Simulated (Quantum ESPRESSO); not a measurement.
# Ga K-edge XANES of LaGaO3 (Pm-3m), part 2 of 3

What does one-electron theory with a core hole give for the Ga K edge of LaGaO3 (Pm-3m)?

Quantum ESPRESSO 7.5; X-ray absorption near-edge structure, plane-wave PAW LDA, one-electron final states by a Lanczos continued fraction.

So far. Step 2 (The field without a hole): The mesh shows a gap of 3.34 eV, so the hole is first treated in a charged cell, without the excited electron. Step 3 (Spectrum without a core hole, Ga atom 2): Main maxima below 30 eV (height): 9.0 eV (2.27), 18.2 eV (0.99) and 23.7 eV (1.01). A K edge sees empty p states on the absorber.

**5. The atom with a core hole**

Level of this step: all-electron atom with a core hole and its PAW potential, LDA, scalar-relativistic (Quantum ESPRESSO).

The frozen core must hold the hole, so the absorber gets a data set of its own.

Contents of Ga.lda-dnl-kjpaw-1sch.ld1.in:

```
&input
   title='Ga', zed=31., rel=1, iswitch=3, dft='PZ',
   config='1s1 2s2 2p6 3s2 3p6 4s2 4p2 3d10'
/
&inputp
   file_pseudopw='Ga.lda-dnl-kjpaw-1sch.UPF', author='',
   lpaw=.true.,
   pseudotype=3,
   lloc=-1,
   rcloc=1.9,
   which_augfun='PSQ',
   rmatch_augfun_nc=.true.,
   nlcc=.true.,
   new_core_ps=.true.,
   rcore=1.1,
   tm=.true.,
   zval=14,
   lgipaw_reconstruction=.true., use_paw_as_gipaw=.true.
/
6
4S  1  0  2.00  0.00  1.17  2.20  0.0
4S  1  0  0.00  6.10  1.17  2.20  0.0
4P  2  1  2.00  0.00  1.17  2.20  0.0
4P  2  1  0.00  6.30  1.17  2.20  0.0
3D  3  2  10.00  0.00  1.17  1.70  0.0
3D  3  2  0.00  -1.30  1.17  1.70  0.0
```

Run with:

```bash
> ld1.x < Ga.lda-dnl-kjpaw-1sch.ld1.in > Ga.lda-dnl-kjpaw-1sch.ld1.out
```

The program printed:

```text
     [... banner and references ...]
PAW data will be used for GIPAW calculation
     --------------------------- All-electron run ----------------------------

     Ga
     scalar relativistic calculation

     atomic number is 31.00
     dft =PZ   lsd =0 sic =0 latt =0  beta=0.20 tr2=1.0E-14
     Exchange-correlation= PZ
                           (   1   1   0   0   0   0   0)
     mesh =1205 r(mesh) = 101.09016 a.u. xmin = -7.00 dx = 0.01250
     1 Ry =  13.60569312 eV, c = 137.03599908

     n l     nl                  e(Ry)          e(Ha)          e(eV)
     1 0     1S 1( 1.00)      -777.2337      -388.6169    -10574.8037
     2 0     2S 1( 2.00)       -98.5362       -49.2681     -1340.6535
     2 1     2P 1( 6.00)       -87.8098       -43.9049     -1194.7139
[...]
3 2     3D 1(10.00)        -2.2079        -1.1040       -30.0403

     final scf error:  5.5E-15 reached in  30 iterations

     Etot =   -3118.764040 Ry,   -1559.382020 Ha,  -42432.946456 eV

     Ekin =    3161.651239 Ry,    1580.825619 Ha,   43016.456518 eV
     Encl =   -7711.867485 Ry,   -3855.933743 Ha, -104925.302408 eV
     Eh   =    1560.022266 Ry,     780.011133 Ha,   21225.184216 eV
     Exc  =    -128.570060 Ry,     -64.285030 Ha,   -1749.284781 eV

     normalization and overlap integrals

     s(1S/1S) =  1.000000  <r> =   0.0482  <r2> =    0.0031  r(max) =   0.0315
     s(1S/2S) = -0.004798
     s(1S/3S) = -0.001808
     s(1S/4S) = -0.000517
     s(2S/2S) =  1.000000  <r> =   0.2132  <r2> =    0.0536  r(max) =   0.1788
[...]
s(2P/2P) =  1.000000  <r> =   0.1845  <r2> =    0.0417  r(max) =   0.1410
     s(2P/3P) = -0.000877
     s(2P/4P) = -0.000182
     s(3S/3S) =  1.000000  <r> =   0.6331  <r2> =    0.4627  r(max) =   0.5507
[...]
Encl =   -7711.867485 Ry,   -3855.933743 Ha, -104925.302408 eV
     Eh   =    1560.022266 Ry,     780.011133 Ha,   21225.184216 eV
     Exc  =    -128.570060 Ry,     -64.285030 Ha,   -1749.284781 eV

     normalization and overlap integrals

[...]
s(2S/4S) = -0.000301
     s(2P/2P) =  1.000000  <r> =   0.1845  <r2> =    0.0417  r(max) =   0.1410
     s(2P/3P) = -0.000877
     s(2P/4P) = -0.000182
     s(3S/3S) =  1.000000  <r> =   0.6331  <r2> =    0.4627  r(max) =   0.5507
     s(3S/4S) = -0.000178
     s(3P/3P) =  1.000000  <r> =   0.6493  <r2> =    0.4967  r(max) =   0.5439
     s(3P/4P) = -0.000115
     s(4S/4S) =  1.000000  <r> =   2.1327  <r2> =    5.2672  r(max) =   1.7612
     s(4P/4P) =  1.000000  <r> =   2.8738  <r2> =    9.8630  r(max) =   2.2056
     s(3D/3D) =  1.000000  <r> =   0.7343  <r2> =    0.6926  r(max) =   0.4983

     ------------------------ End of All-electron run ------------------------

     ---------------------- Testing the pseudopotential ----------------------

     Ga
     scalar relativistic calculation

     atomic number is 31.00   valence charge is 14.00
     dft = SLA  PZ   NOGX NOGC   lsd =0 sic =0 latt =0  beta=0.20 tr2=1.0E-14
     mesh =1205 r(mesh) = 101.09016 xmin = -7.00 dx = 0.01250

     n l     nl             e AE (Ry)        e PS (Ry)    De AE-PS (Ry)
     1 0     4S   1( 2.00)       -0.85849       -0.85850        0.00000
     2 1     4P   1( 2.00)       -0.30056       -0.30056        0.00000
     3 2     3D   1(10.00)       -2.20792       -2.20792        0.00000

     eps = 8.9E-15  iter =  3

     Etot =   -3118.764040 Ry,   -1559.382020 Ha,  -42432.946456 eV
     Etotps =  -285.386256 Ry,    -142.693128 Ha,   -3882.877821 eV

     Ekin =     316.443829 Ry,     158.221914 Ha,    4305.437627 eV
     Encl =    -644.261157 Ry,    -322.130579 Ha,   -8765.619598 eV
     Ehrt =     171.001131 Ry,      85.500565 Ha,    2326.588905 eV
     Ecxc =    -128.570058 Ry,     -64.285029 Ha,   -1749.284756 eV
     (Ecc =     -13.476066 Ry,      -6.738033 Ha,    -183.351216 eV)

     ---------------------- End of pseudopotential test ----------------------
```

Run time: 0.8 s. Hardware: 1 MPI rank of Intel Xeon 6975P-C (Granite Rapids), shared host; peak memory 0.12 GiB.

Removing the core electron and adding it to the valence shell costs the free atom 10387.6 eV.

**6. Supercell with FCH, Ga atom 2**

The holes are 5.5 Å apart. The excited electron is left out and a uniform background balances the charge.

Contents of scf.in:

```
&control
   calculation='scf', prefix='x', pseudo_dir='../pp', outdir='tmp', tprnfor=.true.
/
&system
   ibrav=0, nat=10, ntyp=4, nbnd=46
   ecutwfc=75, ecutrho=560
   occupations='fixed'
   tot_charge=1
/
&electrons
   conv_thr=1.0e-07, electron_maxstep=120
   mixing_beta=0.5
/
ATOMIC_SPECIES
La 1.0 La.lda-spfn-kjpaw.UPF
Ga0 1.0 Ga.lda-dnl-kjpaw-1sch.UPF
Ga 1.0 Ga.lda-dnl-kjpaw.UPF
O 1.0 O.lda-n-kjpaw.UPF
CELL_PARAMETERS angstrom
  3.91345600 0.00000000 3.91345600
  0.00000000 3.91345600 3.91345600
  -3.91345600 0.00000000 3.91345600
ATOMIC_POSITIONS crystal
La   0.25000000 0.50000000 0.75000000
La   0.75000000 0.50000000 0.25000000
Ga0  0.00000000 0.00000000 0.00000000
Ga   0.50000000 0.00000000 0.50000000
O    0.25000000 0.00000000 0.75000000
O    0.75000000 0.00000000 0.25000000
O    0.25000000 0.00000000 0.25000000
O    0.75000000 0.00000000 0.75000000
O    0.75000000 0.50000000 0.75000000
O    0.25000000 0.50000000 0.25000000
K_POINTS automatic
5 5 5 0 0 0
```

Run with:

```bash
> OMP_NUM_THREADS=1 mpirun --oversubscribe --bind-to none -np 4 pw.x -nk 4 -in scf.in > scf.out
```

The program printed:

```text
     [... banner and references ...]
[banner, memory and clock lines left out]
using ibrav=0 with symmetry is DISCOURAGED, use correct ibrav instead

     G-vector sticks info

     bravais-lattice index     =            0
     lattice parameter (alat)  =      10.4586  a.u.
     unit-cell volume          =     808.9245 (a.u.)^3
     number of atoms/cell      =           10
     number of atomic types    =            4
     number of electrons       =        84.00
     number of Kohn-Sham states=           46
     kinetic-energy cutoff     =      75.0000  Ry
     charge density cutoff     =     560.0000  Ry
     scf convergence threshold =      1.0E-07
     mixing beta               =       0.5000
     number of iterations used =            8  plain     mixing
     Exchange-correlation= SLA  PZ   NOGX NOGC
                           (   1   1   0   0   0   0   0)

     celldm(1)=  10.458618  celldm(2)=   0.000000  celldm(3)=   0.000000
     celldm(4)=   0.000000  celldm(5)=   0.000000  celldm(6)=   0.000000

     crystal axes: (cart. coord. in units of alat)
               a(1) = (   0.707107   0.000000   0.707107 )
               a(2) = (   0.000000   0.707107   0.707107 )
               a(3) = (  -0.707107   0.000000   0.707107 )

     reciprocal axes: (cart. coord. in units 2 pi/alat)
               b(1) = (  0.707107 -0.707107  0.707107 )
               b(2) = (  0.000000  1.414214 -0.000000 )
               b(3) = ( -0.707107 -0.707107  0.707107 )

     PseudoPot. #1 for La:     Pseudo is Projector augmented-wave + core cor, Zval = 11.0

     PseudoPot. #2 for Ga:     Pseudo is Projector augmented-wave + core cor, Zval = 14.0

[...]
total energy              =   -1695.27862384 Ry
     estimated scf accuracy    <       0.00000054 Ry

     iteration # 39     ecut=    75.00 Ry     beta= 0.50
     Davidson diagonalization with overlap
     ethr =  6.47E-10,  avg # of iterations =  4.5

     End of self-consistent calculation

          k = 0.0000 0.0000 0.0000 (  8801 PWs)   bands (ev):

   -19.3014 -19.1449 -13.1201 -13.1201 -12.9840 -12.9840 -12.9840  -6.9396
    -5.3937  -5.3937  -5.3937  -4.8730  -4.8730  -3.2769  -3.2769  -3.2769
    -2.7942  -2.7942  -2.7942  -1.4252  -1.4252  -1.4252  -1.0725  -1.0725
     1.7537   6.1175   6.1175   6.1175   8.9050   8.9050   8.9050   9.7745
     9.7745   9.7745  10.3137  10.3137  10.6793  10.6793  10.6793  11.0317
    11.0317  11.0317  12.6491  14.7025  14.7025  15.4165

     [... bands of 9 further k-points ...]

     highest occupied, lowest unoccupied level (ev):    11.0317   12.6491

!    total energy              =   -1695.27862389 Ry
     total all-electron energy =    -41849.728198 Ry
     estimated scf accuracy    <       0.00000006 Ry

     The total energy is the sum of the following terms:
     one-electron contribution =    -255.18838826 Ry
     hartree contribution      =     204.40018141 Ry
     xc contribution           =    -275.00009656 Ry
     ewald contribution        =    -489.11120763 Ry
     one-center paw contrib.   =    -880.37911286 Ry

     convergence has been achieved in  39 iterations

     Forces acting on atoms (cartesian axes, Ry/au):

     atom    1 type  1   force =     0.00000000   -0.00000000    0.00000000
     atom    2 type  1   force =    -0.00000000    0.00000000   -0.00000000
     atom    3 type  2   force =     0.00000000    0.00000000    0.00000000
[...]
atom    9 type  4   force =     0.00000000   -0.04486291    0.00000000
     atom   10 type  4   force =     0.00000000    0.04486291    0.00000000

     Total force =     0.109891     Total SCF correction =     0.000024

     XML data file, charge density, pseudopotentials, collected wavefunctions
```

Run time: 2.1 min. Hardware: 4 MPI ranks; peak memory 0.61 GiB; 8.5 min of CPU time.

Energy with the hole: -569394.559 eV, cores included.

**7. Spectrum with FCH, Ga atom 2**

The Lanczos recursion gives the spectrum without computing empty bands; each polarisation needs a run of its own on the full k mesh. xe0 is set between filled and empty states, and states below it are cut. The file of filecore holds the core orbital, taken from the hole-free data set.

Contents of xspectra.in:

```
&input_xspectra
   calculation='xanes_dipole', edge='K'
   prefix='x', outdir='tmp', xiabs=2, xe0=11.8404
   xonly_plot=.false., x_save_file='xanes.sav'
   xniter=3000, xcheck_conv=20, xerror=0.005
   xcoordcrys=.false., xepsilon(1)=1, xepsilon(2)=0, xepsilon(3)=0
/
&plot
   xnepoint=413, xemin=-10, xemax=45, terminator=.true., cut_occ_states=.true.
   xgamma=0.4
/
&pseudos
   filecore='../Ga.wfc'
/
&cut_occ
   cut_desmooth=0.1, cut_stepl=0.05, cut_stepu=0.05, cut_ierror=1e-5
/
5 5 5 0 0 0
```

Run with:

```bash
> OMP_NUM_THREADS=1 mpirun --oversubscribe --bind-to none -np 4 xspectra.x -nk 4 -in xspectra.in > xspectra.out
```

The program printed:

```text
     [... banner and references ...]
Reading input_file

     calculation: xanes_dipole

     xepsilon  [cartesian coordinates]:   1.000000   0.000000   0.000000

     xonly_plot: FALSE
        => complete calculation: Lanczos + spectrum plot

     filecore (core-wavefunction file): ../Ga.wfc

     main plot parameters:
        cut_occ_states: TRUE
        gamma_mode:  constant
        -> using xgamma [eV]:  0.40
        xemin [eV]: -10.00
        xemax [eV]:  45.00
        xnepoint:  413
        xe0 [eV]:  11.840400 (energy zero read in input file)

     WARNING: variable ef_r is obsolete

                      Reading SCF save directory: x.save

     tmp/x.save/

     Exchange-correlation= PZ
                           (   1   1   0   0   0   0   0)

     G-vector sticks info

                           Getting the Fermi energy

     From SCF save directory:
        ehomo [eV]:   11.0317 (highest occupied level)
        elumo [eV]:   12.6491 (lowest occupied level)
        ef    [eV]:   11.0317

     -> ef (in eV) will be written in x_save_file

                           Energy zero of the spectrum

     -> ef will NOT be used as energy zero of the spectrum
       (because xe0 read in input file)

     G-vector sticks info

     bravais-lattice index     =            0
     lattice parameter (alat)  =      10.4586  a.u.
     unit-cell volume          =     808.9245 (a.u.)^3
     number of atoms/cell      =           10
     number of atomic types    =            4
     number of electrons       =        84.00
     number of Kohn-Sham states=           46
     kinetic-energy cutoff     =      75.0000  Ry
     charge density cutoff     =     560.0000  Ry
     Exchange-correlation= PZ
                           (   1   1   0   0   0   0   0)

     celldm(1)=  10.458618  celldm(2)=   0.000000  celldm(3)=   0.000000
     celldm(4)=   0.000000  celldm(5)=   0.000000  celldm(6)=   0.000000

     crystal axes: (cart. coord. in units of alat)
               a(1) = (   0.707107   0.000000   0.707107 )
               a(2) = (   0.000000   0.707107   0.707107 )
               a(3) = (  -0.707107   0.000000   0.707107 )

     reciprocal axes: (cart. coord. in units 2 pi/alat)
               b(1) = (  0.707107 -0.707107  0.707107 )
               b(2) = (  0.000000  1.414214 -0.000000 )
               b(3) = ( -0.707107 -0.707107  0.707107 )

     PseudoPot. #1 for La:     Pseudo is Projector augmented-wave + core cor, Zval = 11.0

     PseudoPot. #2 for Ga:     Pseudo is Projector augmented-wave + core cor, Zval = 14.0

     PseudoPot. #3 for Ga:     Pseudo is Projector augmented-wave + core cor, Zval = 13.0

     ../pp/O.lda-n-kjpaw.UPF
     Pseudo is Projector augmented-wave + core cor, Zval =  6.0
     Shape of augmentation charge: PSQ
     Using radial grid of 1095 points,  4 beta functions with:
                l(1) =   0
                l(2) =   0
                l(3) =   1
                l(4) =   1
     Q(r) pseudized with 0 coefficients

     atomic species   valence    mass     pseudopotential
     La               11.00     1.00000     La( 1.00)
     Ga0              14.00     1.00000     Ga( 1.00)
     Ga               13.00     1.00000     Ga( 1.00)
     O                 6.00     1.00000     O ( 1.00)

     48 Sym. Ops., with inversion, found

   Cartesian axes

     site n.     atom                  positions (alat units)
         1        La     tau(   1) = (  -0.3535534   0.3535534   1.0606602  )
         2        La     tau(   2) = (   0.3535534   0.3535534   1.0606602  )
         3        Ga0    tau(   3) = (   0.0000000   0.0000000   0.0000000  )
         4        Ga     tau(   4) = (   0.0000000   0.0000000   0.7071068  )
         5        O      tau(   5) = (  -0.3535534   0.0000000   0.7071068  )
         6        O      tau(   6) = (   0.3535534   0.0000000   0.7071068  )
         7        O      tau(   7) = (   0.0000000   0.0000000   0.3535534  )
         8        O      tau(   8) = (   0.0000000   0.0000000   1.0606602  )
         9        O      tau(   9) = (   0.0000000   0.3535534   1.4142136  )
        10        O      tau(  10) = (   0.0000000   0.3535534   0.7071068  )

     number of k points=   125

     Number of k-points >= 100: set verbosity='high' to print them.

     Dense  grid:   180983 G-vectors     FFT dimensions: (  80,  80,  80)

     Smooth grid:    70913 G-vectors     FFT dimensions: (  60,  60,  60)

     The potential is recalculated from file :
     tmp/x.save/charge-density

     Starting wfcs are   82 atomic wfcs
     Checking if some PAW data can be deallocated...

               Reading core wavefunction file for the absorbing atom

     ../Ga.wfc successfully read

                              Attributing the PAW radii
                     for the absorbing atom [units: Bohr radius]

        PAW proj 1: r_paw(l= 0)= 3.30  (1.5*r_cut)
        PAW proj 2: r_paw(l= 0)= 3.30  (1.5*r_cut)
        PAW proj 3: r_paw(l= 1)= 3.30  (1.5*r_cut)
        PAW proj 4: r_paw(l= 1)= 3.30  (1.5*r_cut)
        PAW proj 5: r_paw(l= 2)= 2.55  (1.5*r_cut)
        PAW proj 6: r_paw(l= 2)= 2.55  (1.5*r_cut)

        NB: The calculation will not necessary use all these r_paw values.
            - For a edge in the electric-dipole approximation,
              only the r_paw(l=1) values are used.
            - For a K edge in the electric-quadrupole approximation,
              only the r_paw(l=2) values are used.

            - For a L2 or L3 edge in the electric-quadrupole approximation,

              all projectors (s, p and d) are used.

                          Starting XANES calculation
                     in the electric dipole approximation

     Method of calculation based on the Lanczos recursion algorithm
        - STEP 1: Construction of a kpoint-dependent Lanczos basis,
          in which the Hamiltonian is tridiagonal (each 'iter'
          corresponds to the calculation of one more Lanczos vector)
        - STEP 2: Calculation of the cross-section as a continued fraction
          averaged over the k-points.

     ... Begin STEP 1 ...

        Radial transition matrix element(s) used in the calculation of the
        initial vector of the Lanczos basis (|tilde{phi}_abs> normalized)
        | For PAW proj. (l=1) #1: radial matrix element =   0.003253398
        | For PAW proj. (l=1) #2: radial matrix element =   0.005403222

NB: the    32 k-point are not all listed below because npool=  4
        |-------------------------------------------------------------
        ! k-point #     1:  ( 0.0000,  0.0000,  0.0000),  0.0160,   1
        |-------------------------------------------------------------
 okvan= T
        |   Norm of the initial Lanczos vector: 0.47486136E-02
        |   Estimated error at iter     20:   1.01193349
        |   Estimated error at iter     40:   0.68785719
        |   Estimated error at iter     60:   0.33917475
        |   Estimated error at iter     80:   0.66688691
        |   Estimated error at iter    100:   0.05027104
[...]
!   => CONVERGED at iter    140 with error=  0.00041104
        |-------------------------------------------------------------
        ! k-point #     2:  (-0.1414, -0.1414,  0.1414),  0.0160,   1
        |-------------------------------------------------------------
 okvan= T
        |   Norm of the initial Lanczos vector: 0.47486183E-02
[...]
!   => CONVERGED at iter    400 with error=  0.00409692
        |-------------------------------------------------------------
     [... 29 further k-points ...]
        ! k-point #    32:  ( 0.0000,  0.0000,  0.2828),  0.0160,   1
        |-------------------------------------------------------------
 okvan= T
        |   Norm of the initial Lanczos vector: 0.47486188E-02
[...]
|   Estimated error at iter    240:   0.01852337
        |   Estimated error at iter    260:   0.01000994
        |   Estimated error at iter    280:   0.01808790
        !   => CONVERGED at iter    300 with error=  0.00194987

     Results of STEP 1 successfully written in x_save_file
     x_save_file name:
     ->  xanes.sav
     x_save_file version:  2

     ... End STEP 1 ...

     ... Begin STEP 2 ...

     The spectrum is calculated using the following parameters:
        xe0 [eV]:   11.8404
        the occupied states are elimintate from the spectrum
        xemin [eV]: -10.00
        xemax [eV]:  45.00
        xnepoint:  413
        constant broadening parameter [eV]:    0.400
        Core level energy [eV]: -0.1037E+05
         (from electron binding energy of neutral atoms in X-ray data booklet)

     Cross-section successfully written in xanes.dat

     ... End STEP 2 ...

                                END JOB XSpectra
```

Wall time 90 s (4 MPI ranks); peak memory 0.51 GiB.

The Ga K spectrum, Ga atom 2, full core hole (charged cell) (energy from the lowest empty level; intensity scaled to a mean of 1 over the first 20 eV; folded afterwards to Lorentzian half width 0.91 eV up to 4 eV, rising linearly to 1.75 eV at 25 eV; the points at xe0, where the cut of filled states can leave a spike, are interpolated):

| E (eV) | intensity |
| --- | --- |
| -2.0 | 0.07 |
| -0.5 | 0.10 |
| 1.0 | 0.15 |
| 2.5 | 0.28 |
| 4.0 | 0.53 |
| 5.5 | 0.86 |
| 7.0 | 1.24 |
| 8.5 | 2.79 |
| 10.0 | 2.46 |
| 11.5 | 1.33 |
| 13.0 | 0.93 |
| 14.5 | 0.67 |
| 16.0 | 0.60 |
| 17.5 | 0.66 |
| 19.0 | 0.75 |
| 20.5 | 0.74 |
| 22.0 | 0.68 |
| 23.5 | 0.72 |
| 25.0 | 0.75 |
| 26.5 | 0.66 |
| 28.0 | 0.58 |
| 29.5 | 0.54 |
| 31.0 | 0.50 |

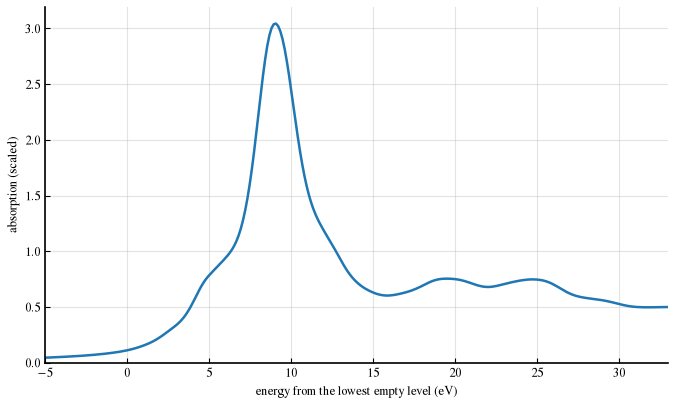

The Ga K edge, Ga atom 2, full core hole (charged cell): main maxima at 9.1, 19.5 and 24.7 eV.

Main maxima below 30 eV (height): 9.1 eV (3.04), 19.5 eV (0.75) and 24.7 eV (0.75). 

(Part 2 of 3 ends here.)

[Banner, clock and machine lines of the logs are left out without a mark of their own.]

[Logs are printed without paths, hosts, clocks, repeated set-up lines and the standing remarks that a program may print on its own settings, such as how far it seeks lower states.]

[Hosts, paths, dates, database ids (printed as entryN), source tags and the programs' standing remarks are cut or masked in the printed files.]

[Lists of maxima count a maximum above −3 eV only where it reaches 4 % of the highest in the window and stands out from its surroundings by 2 % of it (1.5 % where it reaches 55 %); shoulders and weaker maxima are passed over, and of the rest the first, up to two pre-edge ones and the few strongest are named.]
